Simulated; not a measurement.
**Run report: HfNH$_{3}$BrCl$_{3}$, molecular dynamics (part 1 of 3)**

The run: molecular dynamics of HfNH$_{3}$BrCl$_{3}$. Method and program: RKS PBE/def2-SVP.

It belongs to a series of runs on one base structure; here: dynamics from the highest image of the converged band. Figures and captions count atoms from 1; the log counts them from 0 in places.

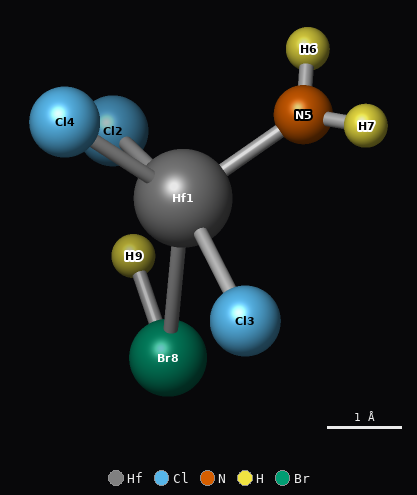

**Figure 1.** The structure as given in the input (ball-and-stick view, seen at a tilt; atoms are numbered from 1 in the order of the input). Sticks mark near contacts. Bond lengths as drawn: Br–H 1.59 Å, Br–Hf 2.88 Å, Cl–Hf 2.36 to 2.56 Å, Hf–N 2.00 Å and H–N 1.03 Å.

Results in brief

- outcome: finished
- mean temperature over the second half: 157 K
- trajectory: 200 steps, 100 fs
- ensemble: nve
- temperature in the input: 300.0 K
- time step: 0.5 fs
- potential energy (last step): −110419.1161 eV
- mean-field energy (last step): −110419.1161 eV
- largest force (length of the vector) (last step): 0.987 eV/Å
- hardware: 4 threads of Arm Neoverse V2, 24 GiB of memory available, shared host
- wall time: 8.1 min (CPU time 31 min)
- peak memory: 0.26 GiB

Remarks

So short a trajectory is not equilibrated.

Input
```yaml
crystal:
  periodic: [false, false, false]
  atoms:
    - { symbol: Hf, position_ang: [-0.014034, 0.400287, -0.152015] }
    - { symbol: Cl, position_ang: [-0.908998, 0.622102, 2.236482] }
    - { symbol: Cl, position_ang: [1.649351, 0.417357, -1.836815] }
    - { symbol: Cl, position_ang: [-1.687926, 1.76033, -1.108494] }
    - { symbol: "N", position_ang: [-0.542441, -1.522744, -0.318649] }
    - { symbol: H, position_ang: [-1.301304, -1.965779, 0.21381] }
    - { symbol: H, position_ang: [-0.194076, -2.173935, -1.031608] }
    - { symbol: Br, position_ang: [2.199206, 1.035992, 1.572066] }
    - { symbol: H, position_ang: [0.818623, 0.903591, 2.341425] }
basis:
  gaussian: { orbitals: def2-SVP }
hamiltonian:
  xc: pbe
md:
  timestep: 0.5
  n_steps: 200
  ensemble: nve
  temperature: 300.0
  initial_velocities: maxwell_boltzmann
  seed: 5161
```

Launched with:
```bash
dft run input.yaml --threads 4 --pin off --max-ram 5120MiB --backend cpu --events-out ev --progress --plain --runs-dir out
```

Log
```
Engine: dft, aarch64-unknown-linux-gnu
Functional definition: PBE
  parameter kappa = 0.804
  parameter beta = 0.06672455060314922
  exchange = pbe_x(kappa = kappa, mu = beta*pi^2/3)
  correlation = pbe_c(beta = beta)
1590 factors; their error is unknown
mean field evaluation 1: about -110409.7192 eV, gradient 6.8e1 eV
mean field evaluation 2: about -110331.1921 eV, gradient 1.7e2 eV
mean field evaluation 4: about -110417.9339 eV, gradient 2.2e1 eV
mean field evaluation 8: about -110419.3167 eV, gradient 1.6e-1 eV
mean field evaluation 16: about -110419.1677 eV, gradient 7.6e-4 eV
mean field -110419.16769135 eV, -4057.8295678571 hartree, gradient 1.6e-5 eV, S^2 0.000000; 0 other end points of the search recorded, 0 dependent functions left out
the calculation of the forces begins
reference -110419.16777019 eV, -4057.8295707543 hartree; 54, 54 occupied and 93, 93 virtual orbitals, 1590 factors
md step     0: t =     0.00 fs  T =   300.0 K  F+E_penalty+E_count = -110419.16769135 eV  E_kin = 0.271446 eV  conserved = -110418.89624535 eV  (31 SCF iters)
these checks for a lower state are left out or cut short: starts, cluster_reference, orbital_swaps, neighbouring_geometries, increment
1590 factors; their error is unknown
mean field -110419.16462662 eV, -4057.8294552304 hartree, gradient 1.5e-5 eV, S^2 0.000000; 0 other end points of the search recorded, 0 dependent functions left out
the calculation of the forces begins
reference -110419.16470544 eV, -4057.8294581271 hartree; 54, 54 occupied and 93, 93 virtual orbitals, 1590 factors
md step     1: t =     0.50 fs  T =   296.7 K  F+E_penalty+E_count = -110419.16462662 eV  E_kin = 0.268449 eV  conserved = -110418.89617754 eV  (32 SCF iters)
[... from here on the SCF iterations and repeated set-up lines of each step are left out, up to the last step ...]
md step     2: t =     1.00 fs  T =   288.2 K  F+E_penalty+E_count = -110419.15675125 eV  E_kin = 0.260729 eV  conserved = -110418.89602258 eV  (32 SCF iters)
md step     3: t =     1.50 fs  T =   277.0 K  F+E_penalty+E_count = -110419.14646894 eV  E_kin = 0.250625 eV  conserved = -110418.89584352 eV  (32 SCF iters)
md step     4: t =     2.00 fs  T =   266.2 K  F+E_penalty+E_count = -110419.13659123 eV  E_kin = 0.240891 eV  conserved = -110418.89570023 eV  (32 SCF iters)
md step     5: t =     2.50 fs  T =   258.3 K  F+E_penalty+E_count = -110419.12938312 eV  E_kin = 0.233749 eV  conserved = -110418.89563441 eV  (31 SCF iters)
md step     6: t =     3.00 fs  T =   254.4 K  F+E_penalty+E_count = -110419.12588635 eV  E_kin = 0.230223 eV  conserved = -110418.89566325 eV  (32 SCF iters)
md step     7: t =     3.50 fs  T =   254.0 K  F+E_penalty+E_count = -110419.12563760 eV  E_kin = 0.229859 eV  conserved = -110418.89577823 eV  (32 SCF iters)
md step     8: t =     4.00 fs  T =   255.2 K  F+E_penalty+E_count = -110419.12681736 eV  E_kin = 0.230874 eV  conserved = -110418.89594372 eV  (32 SCF iters)
md step     9: t =     4.50 fs  T =   255.0 K  F+E_penalty+E_count = -110419.12682659 eV  E_kin = 0.230724 eV  conserved = -110418.89610256 eV  (32 SCF iters)
md step    10: t =     5.00 fs  T =   250.9 K  F+E_penalty+E_count = -110419.12320394 eV  E_kin = 0.227016 eV  conserved = -110418.89618804 eV  (32 SCF iters)
md step    11: t =     5.50 fs  T =   241.5 K  F+E_penalty+E_count = -110419.11466522 eV  E_kin = 0.218515 eV  conserved = -110418.89614983 eV  (32 SCF iters)
md step    12: t =     6.00 fs  T =   227.5 K  F+E_penalty+E_count = -110419.10186068 eV  E_kin = 0.205875 eV  conserved = -110418.89598519 eV  (32 SCF iters)
md step    13: t =     6.50 fs  T =   211.8 K  F+E_penalty+E_count = -110419.08737355 eV  E_kin = 0.191616 eV  conserved = -110418.89575792 eV  (32 SCF iters)
md step    14: t =     7.00 fs  T =   198.0 K  F+E_penalty+E_count = -110419.07471154 eV  E_kin = 0.179133 eV  conserved = -110418.89557843 eV  (32 SCF iters)
md step    15: t =     7.50 fs  T =   189.1 K  F+E_penalty+E_count = -110419.06662728 eV  E_kin = 0.171086 eV  conserved = -110418.89554080 eV  (31 SCF iters)
md step    16: t =     8.00 fs  T =   185.7 K  F+E_penalty+E_count = -110419.06369460 eV  E_kin = 0.168031 eV  conserved = -110418.89566313 eV  (31 SCF iters)
md step    17: t =     8.50 fs  T =   185.9 K  F+E_penalty+E_count = -110419.06404340 eV  E_kin = 0.168169 eV  conserved = -110418.89587441 eV  (31 SCF iters)
md step    18: t =     9.00 fs  T =   186.1 K  F+E_penalty+E_count = -110419.06442333 eV  E_kin = 0.168359 eV  conserved = -110418.89606411 eV  (32 SCF iters)
md step    19: t =     9.50 fs  T =   183.2 K  F+E_penalty+E_count = -110419.06187884 eV  E_kin = 0.165731 eV  conserved = -110418.89614770 eV  (51 SCF iters)
md step    20: t =    10.00 fs  T =   175.7 K  F+E_penalty+E_count = -110419.05505872 eV  E_kin = 0.158956 eV  conserved = -110418.89610273 eV  (32 SCF iters)
md step    21: t =    10.50 fs  T =   164.3 K  F+E_penalty+E_count = -110419.04460457 eV  E_kin = 0.148643 eV  conserved = -110418.89596203 eV  (32 SCF iters)
md step    22: t =    11.00 fs  T =   151.3 K  F+E_penalty+E_count = -110419.03267601 eV  E_kin = 0.136889 eV  conserved = -110418.89578654 eV  (32 SCF iters)
md step    23: t =    11.50 fs  T =   139.7 K  F+E_penalty+E_count = -110419.02201125 eV  E_kin = 0.126373 eV  conserved = -110418.89563820 eV  (32 SCF iters)
md step    24: t =    12.00 fs  T =   131.9 K  F+E_penalty+E_count = -110419.01494425 eV  E_kin = 0.119381 eV  conserved = -110418.89556296 eV  (32 SCF iters)
md step    25: t =    12.50 fs  T =   129.4 K  F+E_penalty+E_count = -110419.01266176 eV  E_kin = 0.117079 eV  conserved = -110418.89558315 eV  (32 SCF iters)
md step    26: t =    13.00 fs  T =   131.7 K  F+E_penalty+E_count = -110419.01484274 eV  E_kin = 0.119149 eV  conserved = -110418.89569410 eV  (32 SCF iters)
md step    27: t =    13.50 fs  T =   136.9 K  F+E_penalty+E_count = -110419.01973967 eV  E_kin = 0.123876 eV  conserved = -110418.89586354 eV  (32 SCF iters)
md step    28: t =    14.00 fs  T =   142.2 K  F+E_penalty+E_count = -110419.02470731 eV  E_kin = 0.128672 eV  conserved = -110418.89603498 eV  (32 SCF iters)
md step    29: t =    14.50 fs  T =   144.7 K  F+E_penalty+E_count = -110419.02710852 eV  E_kin = 0.130969 eV  conserved = -110418.89613992 eV  (32 SCF iters)
md step    30: t =    15.00 fs  T =   142.9 K  F+E_penalty+E_count = -110419.02538377 eV  E_kin = 0.129260 eV  conserved = -110418.89612372 eV  (32 SCF iters)
md step    31: t =    15.50 fs  T =   136.9 K  F+E_penalty+E_count = -110419.01987738 eV  E_kin = 0.123900 eV  conserved = -110418.89597712 eV  (32 SCF iters)
md step    32: t =    16.00 fs  T =   129.5 K  F+E_penalty+E_count = -110419.01292869 eV  E_kin = 0.117170 eV  conserved = -110418.89575881 eV  (32 SCF iters)
md step    33: t =    16.50 fs  T =   124.2 K  F+E_penalty+E_count = -110419.00793991 eV  E_kin = 0.112363 eV  conserved = -110418.89557657 eV  (32 SCF iters)
md step    34: t =    17.00 fs  T =   124.0 K  F+E_penalty+E_count = -110419.00772493 eV  E_kin = 0.112197 eV  conserved = -110418.89552796 eV  (32 SCF iters)
md step    35: t =    17.50 fs  T =   129.7 K  F+E_penalty+E_count = -110419.01303507 eV  E_kin = 0.117398 eV  conserved = -110418.89563756 eV  (32 SCF iters)
md step    36: t =    18.00 fs  T =   139.6 K  F+E_penalty+E_count = -110419.02218454 eV  E_kin = 0.126342 eV  conserved = -110418.89584249 eV  (32 SCF iters)
md step    37: t =    18.50 fs  T =   150.3 K  F+E_penalty+E_count = -110419.03198848 eV  E_kin = 0.135951 eV  conserved = -110418.89603785 eV  (32 SCF iters)
md step    38: t =    19.00 fs  T =   158.3 K  F+E_penalty+E_count = -110419.03936122 eV  E_kin = 0.143222 eV  conserved = -110418.89613896 eV  (32 SCF iters)
md step    39: t =    19.50 fs  T =   161.9 K  F+E_penalty+E_count = -110419.04263800 eV  E_kin = 0.146520 eV  conserved = -110418.89611751 eV  (32 SCF iters)
md step    40: t =    20.00 fs  T =   161.4 K  F+E_penalty+E_count = -110419.04205415 eV  E_kin = 0.146055 eV  conserved = -110418.89599909 eV  (32 SCF iters)
md step    41: t =    20.50 fs  T =   158.6 K  F+E_penalty+E_count = -110419.03938611 eV  E_kin = 0.143547 eV  conserved = -110418.89583886 eV  (32 SCF iters)
md step    42: t =    21.00 fs  T =   156.3 K  F+E_penalty+E_count = -110419.03710364 eV  E_kin = 0.141407 eV  conserved = -110418.89569634 eV  (32 SCF iters)
md step    43: t =    21.50 fs  T =   156.7 K  F+E_penalty+E_count = -110419.03742789 eV  E_kin = 0.141810 eV  conserved = -110418.89561817 eV  (32 SCF iters)
md step    44: t =    22.00 fs  T =   161.3 K  F+E_penalty+E_count = -110419.04158063 eV  E_kin = 0.145951 eV  conserved = -110418.89562919 eV  (32 SCF iters)
md step    45: t =    22.50 fs  T =   169.8 K  F+E_penalty+E_count = -110419.04938306 eV  E_kin = 0.153655 eV  conserved = -110418.89572826 eV  (31 SCF iters)
md step    46: t =    23.00 fs  T =   180.6 K  F+E_penalty+E_count = -110419.05927797 eV  E_kin = 0.163391 eV  conserved = -110418.89588692 eV  (32 SCF iters)
md step    47: t =    23.50 fs  T =   190.9 K  F+E_penalty+E_count = -110419.06879105 eV  E_kin = 0.172738 eV  conserved = -110418.89605302 eV  (32 SCF iters)
md step    48: t =    24.00 fs  T =   198.1 K  F+E_penalty+E_count = -110419.07536588 eV  E_kin = 0.179204 eV  conserved = -110418.89616203 eV  (32 SCF iters)
md step    49: t =    24.50 fs  T =   200.3 K  F+E_penalty+E_count = -110419.07737131 eV  E_kin = 0.181211 eV  conserved = -110418.89616051 eV  (32 SCF iters)
md step    50: t =    25.00 fs  T =   197.7 K  F+E_penalty+E_count = -110419.07490490 eV  E_kin = 0.178867 eV  conserved = -110418.89603752 eV  (32 SCF iters)
md step    51: t =    25.50 fs  T =   192.4 K  F+E_penalty+E_count = -110419.06992916 eV  E_kin = 0.174087 eV  conserved = -110418.89584238 eV  (52 SCF iters)
md step    52: t =    26.00 fs  T =   187.7 K  F+E_penalty+E_count = -110419.06548375 eV  E_kin = 0.169814 eV  conserved = -110418.89567025 eV  (32 SCF iters)
md step    53: t =    26.50 fs  T =   186.4 K  F+E_penalty+E_count = -110419.06422728 eV  E_kin = 0.168617 eV  conserved = -110418.89561008 eV  (31 SCF iters)
md step    54: t =    27.00 fs  T =   189.4 K  F+E_penalty+E_count = -110419.06709099 eV  E_kin = 0.171402 eV  conserved = -110418.89568940 eV  (31 SCF iters)
md step    55: t =    27.50 fs  T =   195.6 K  F+E_penalty+E_count = -110419.07285523 eV  E_kin = 0.176995 eV  conserved = -110418.89586051 eV  (31 SCF iters)
md step    56: t =    28.00 fs  T =   202.1 K  F+E_penalty+E_count = -110419.07886380 eV  E_kin = 0.182829 eV  conserved = -110418.89603512 eV  (31 SCF iters)
md step    57: t =    28.50 fs  T =   205.8 K  F+E_penalty+E_count = -110419.08237023 eV  E_kin = 0.186234 eV  conserved = -110418.89613601 eV  (32 SCF iters)
md step    58: t =    29.00 fs  T =   205.1 K  F+E_penalty+E_count = -110419.08173949 eV  E_kin = 0.185609 eV  conserved = -110418.89613021 eV  (32 SCF iters)
md step    59: t =    29.50 fs  T =   200.0 K  F+E_penalty+E_count = -110419.07699102 eV  E_kin = 0.180959 eV  conserved = -110418.89603156 eV  (32 SCF iters)
md step    60: t =    30.00 fs  T =   192.0 K  F+E_penalty+E_count = -110419.06961516 eV  E_kin = 0.173731 eV  conserved = -110418.89588384 eV  (32 SCF iters)
md step    61: t =    30.50 fs  T =   183.6 K  F+E_penalty+E_count = -110419.06190013 eV  E_kin = 0.166160 eV  conserved = -110418.89574056 eV  (31 SCF iters)
md step    62: t =    31.00 fs  T =   177.3 K  F+E_penalty+E_count = -110419.05608894 eV  E_kin = 0.160441 eV  conserved = -110418.89564801 eV  (30 SCF iters)
md step    63: t =    31.50 fs  T =   174.6 K  F+E_penalty+E_count = -110419.05363752 eV  E_kin = 0.158003 eV  conserved = -110418.89563460 eV  (32 SCF iters)
md step    64: t =    32.00 fs  T =   175.8 K  F+E_penalty+E_count = -110419.05475402 eV  E_kin = 0.159048 eV  conserved = -110418.89570584 eV  (32 SCF iters)
md step    65: t =    32.50 fs  T =   179.6 K  F+E_penalty+E_count = -110419.05831722 eV  E_kin = 0.162476 eV  conserved = -110418.89584094 eV  (32 SCF iters)
md step    66: t =    33.00 fs  T =   183.7 K  F+E_penalty+E_count = -110419.06221363 eV  E_kin = 0.166218 eV  conserved = -110418.89599547 eV  (32 SCF iters)
md step    67: t =    33.50 fs  T =   185.6 K  F+E_penalty+E_count = -110419.06404792 eV  E_kin = 0.167937 eV  conserved = -110418.89611089 eV  (32 SCF iters)
md step    68: t =    34.00 fs  T =   183.4 K  F+E_penalty+E_count = -110419.06206054 eV  E_kin = 0.165926 eV  conserved = -110418.89613454 eV  (32 SCF iters)
md step    69: t =    34.50 fs  T =   176.7 K  F+E_penalty+E_count = -110419.05593089 eV  E_kin = 0.159885 eV  conserved = -110418.89604619 eV  (32 SCF iters)
md step    70: t =    35.00 fs  T =   167.1 K  F+E_penalty+E_count = -110419.04705961 eV  E_kin = 0.151181 eV  conserved = -110418.89587849 eV  (32 SCF iters)
md step    71: t =    35.50 fs  T =   157.3 K  F+E_penalty+E_count = -110419.03805072 eV  E_kin = 0.142343 eV  conserved = -110418.89570819 eV  (32 SCF iters)
md step    72: t =    36.00 fs  T =   150.2 K  F+E_penalty+E_count = -110419.03152871 eV  E_kin = 0.135910 eV  conserved = -110418.89561841 eV  (32 SCF iters)
md step    73: t =    36.50 fs  T =   147.2 K  F+E_penalty+E_count = -110419.02887602 eV  E_kin = 0.133226 eV  conserved = -110418.89565038 eV  (32 SCF iters)
md step    74: t =    37.00 fs  T =   147.9 K  F+E_penalty+E_count = -110419.02960456 eV  E_kin = 0.133823 eV  conserved = -110418.89578146 eV  (32 SCF iters)
md step    75: t =    37.50 fs  T =   150.0 K  F+E_penalty+E_count = -110419.03169091 eV  E_kin = 0.135748 eV  conserved = -110418.89594317 eV  (32 SCF iters)
md step    76: t =    38.00 fs  T =   150.9 K  F+E_penalty+E_count = -110419.03261646 eV  E_kin = 0.136555 eV  conserved = -110418.89606141 eV  (32 SCF iters)
md step    77: t =    38.50 fs  T =   148.6 K  F+E_penalty+E_count = -110419.03051302 eV  E_kin = 0.134422 eV  conserved = -110418.89609060 eV  (32 SCF iters)
md step    78: t =    39.00 fs  T =   142.4 K  F+E_penalty+E_count = -110419.02488690 eV  E_kin = 0.128861 eV  conserved = -110418.89602639 eV  (32 SCF iters)
md step    79: t =    39.50 fs  T =   133.5 K  F+E_penalty+E_count = -110419.01670676 eV  E_kin = 0.120808 eV  conserved = -110418.89589919 eV  (32 SCF iters)
md step    80: t =    40.00 fs  T =   124.0 K  F+E_penalty+E_count = -110419.00794334 eV  E_kin = 0.112186 eV  conserved = -110418.89575764 eV  (32 SCF iters)
md step    81: t =    40.50 fs  T =   116.2 K  F+E_penalty+E_count = -110419.00081478 eV  E_kin = 0.105165 eV  conserved = -110418.89565007 eV  (32 SCF iters)
md step    82: t =    41.00 fs  T =   112.1 K  F+E_penalty+E_count = -110418.99701815 eV  E_kin = 0.101407 eV  conserved = -110418.89561106 eV  (32 SCF iters)
md step    83: t =    41.50 fs  T =   112.2 K  F+E_penalty+E_count = -110418.99716695 eV  E_kin = 0.101512 eV  conserved = -110418.89565501 eV  (32 SCF iters)
md step    84: t =    42.00 fs  T =   115.8 K  F+E_penalty+E_count = -110419.00056626 eV  E_kin = 0.104795 eV  conserved = -110418.89577120 eV  (52 SCF iters)
md step    85: t =    42.50 fs  T =   121.0 K  F+E_penalty+E_count = -110419.00539148 eV  E_kin = 0.109467 eV  conserved = -110418.89592432 eV  (32 SCF iters)
md step    86: t =    43.00 fs  T =   125.1 K  F+E_penalty+E_count = -110419.00925695 eV  E_kin = 0.113196 eV  conserved = -110418.89606135 eV  (32 SCF iters)
md step    87: t =    43.50 fs  T =   125.9 K  F+E_penalty+E_count = -110419.01005764 eV  E_kin = 0.113932 eV  conserved = -110418.89612609 eV  (32 SCF iters)
md step    88: t =    44.00 fs  T =   122.4 K  F+E_penalty+E_count = -110419.00683575 eV  E_kin = 0.110752 eV  conserved = -110418.89608368 eV  (32 SCF iters)
md step    89: t =    44.50 fs  T =   115.3 K  F+E_penalty+E_count = -110419.00030234 eV  E_kin = 0.104359 eV  conserved = -110418.89594290 eV  (32 SCF iters)
md step    90: t =    45.00 fs  T =   107.1 K  F+E_penalty+E_count = -110418.99267852 eV  E_kin = 0.096917 eV  conserved = -110418.89576163 eV  (32 SCF iters)
md step    91: t =    45.50 fs  T =   100.8 K  F+E_penalty+E_count = -110418.98678946 eV  E_kin = 0.091166 eV  conserved = -110418.89562345 eV  (32 SCF iters)
md step    92: t =    46.00 fs  T =    98.6 K  F+E_penalty+E_count = -110418.98477865 eV  E_kin = 0.089184 eV  conserved = -110418.89559429 eV  (32 SCF iters)
md step    93: t =    46.50 fs  T =   101.0 K  F+E_penalty+E_count = -110418.98710444 eV  E_kin = 0.091419 eV  conserved = -110418.89568501 eV  (32 SCF iters)
md step    94: t =    47.00 fs  T =   106.7 K  F+E_penalty+E_count = -110418.99236929 eV  E_kin = 0.096522 eV  conserved = -110418.89584738 eV  (32 SCF iters)
md step    95: t =    47.50 fs  T =   112.8 K  F+E_penalty+E_count = -110418.99804503 eV  E_kin = 0.102041 eV  conserved = -110418.89600415 eV  (32 SCF iters)
md step    96: t =    48.00 fs  T =   116.7 K  F+E_penalty+E_count = -110419.00165854 eV  E_kin = 0.105569 eV  conserved = -110418.89608904 eV  (32 SCF iters)
md step    97: t =    48.50 fs  T =   116.9 K  F+E_penalty+E_count = -110419.00182734 eV  E_kin = 0.105753 eV  conserved = -110418.89607414 eV  (32 SCF iters)
md step    98: t =    49.00 fs  T =   113.5 K  F+E_penalty+E_count = -110418.99871533 eV  E_kin = 0.102741 eV  conserved = -110418.89597454 eV  (32 SCF iters)
md step    99: t =    49.50 fs  T =   108.3 K  F+E_penalty+E_count = -110418.99382469 eV  E_kin = 0.097991 eV  conserved = -110418.89583406 eV  (32 SCF iters)
md step   100: t =    50.00 fs  T =   103.5 K  F+E_penalty+E_count = -110418.98932479 eV  E_kin = 0.093620 eV  conserved = -110418.89570481 eV  (32 SCF iters)
md step   101: t =    50.50 fs  T =   101.2 K  F+E_penalty+E_count = -110418.98722980 eV  E_kin = 0.091599 eV  conserved = -110418.89563072 eV  (32 SCF iters)
md step   102: t =    51.00 fs  T =   102.9 K  F+E_penalty+E_count = -110418.98869857 eV  E_kin = 0.093062 eV  conserved = -110418.89563644 eV  (32 SCF iters)
```
